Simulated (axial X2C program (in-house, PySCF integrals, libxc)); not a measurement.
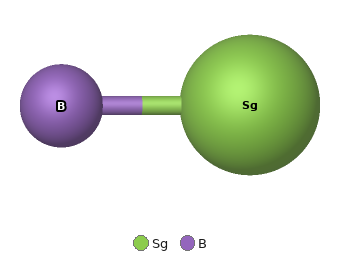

The molecule at the reference distance of 1.996 Å.

**Relativistic diatomic calculation for SgB**

SgB, single determinant with Ω = 1/2. The distance is the PBE0 minimum at charge 0. Computed at this level: expectation values, HF and Kohn-Sham, two-component X2C with atomic mean-field Coulomb and Gaunt terms, Sg dyall-cv3z, B dyall-v3z (cores contracted) (axial X2C program (in-house, PySCF integrals, libxc)).

**Input file**
```
{"zs": [106, 5], "q": 0, "bas": ["dyall-cv3z", "dyall-v3z"], "r0": 2.28, "levels": ["PBE0", "HF", "LDA", "B3LYP", "BP86"], "nst": 3}
```

The line is the task of a batch: nuclear charges, charge, bases, the levels to run, a first guess of the distance and further settings. This report covers the levels named above. The log is that of the reference distance, started from orbitals converged before.

Launched within a batch (the task file carries these settings):
```bash
python <driver script> task.json out
```

**Output**
```
two-component X2C + atomic mean field  PBE0
basis functions 264  fitting functions 1206  grid points 5078
iter        total energy     max residual
   1     -40691.554977160     1.25e-05
   2     -40691.554977167     1.67e-05
   3     -40691.554977171     1.66e-05
   4     -40691.554977177     9.04e-06
converged
one-electron -55113.94198934  Coulomb 14979.84150877  exact exchange -158.53980702  xc functional -488.45599409  nuclear repulsion 140.51298687  atomic mean-field constant -50.97168236
```

**Expectation values by level of theory**

| quantity | PBE0 | HF | LDA | B3LYP | BP86 |
| --- | --- | --- | --- | --- | --- |
| effective field for an electron dipole moment (GV/cm) | 188 | 1070 | 30.4 | 126 | 49.7 |
| field gradient at the first nucleus (a.u.) | −13.8 | −10.2 | −14.5 | −14.2 | −14.6 |
| field gradient at the second nucleus (a.u.) | −0.132 | −0.230 | −0.100 | −0.139 | −0.0982 |
| A∥/gI, first nucleus (MHz) | −608 | 13200 | −787 | −545 | −747 |
| A∥/gI, second nucleus (MHz) | 178 | 242 | 192 | 188 | 183 |

Each column comes from one determinant, in a basis with contracted cores. The levels disagree widely: the effective field runs from 30.4 to 1070 GV/cm and A∥/gI at the first nucleus runs from −787 to 13200 MHz. They may not all have settled in the same state, and these values aren't reliable properties of the molecule.

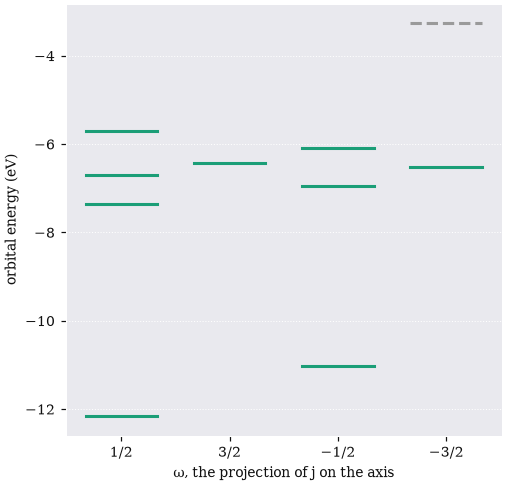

Orbital energies (PBE0) near the frontier at 2.00 Å, filled (solid) and empty (dashed). The highest filled spinor (1/2; 60 % Sg d, 31 % B p) lies at −5.70 eV, the lowest empty one (−3/2; 64 % Sg d, 32 % B p) at −3.26 eV.

**Summary**

- outcome: converged; the levels of theory disagree widely
- hardware: 1 thread of Arm Neoverse V1, 24 GiB of memory available, shared host
- wall time: 9.7 s
- peak memory: 0.51 GiB
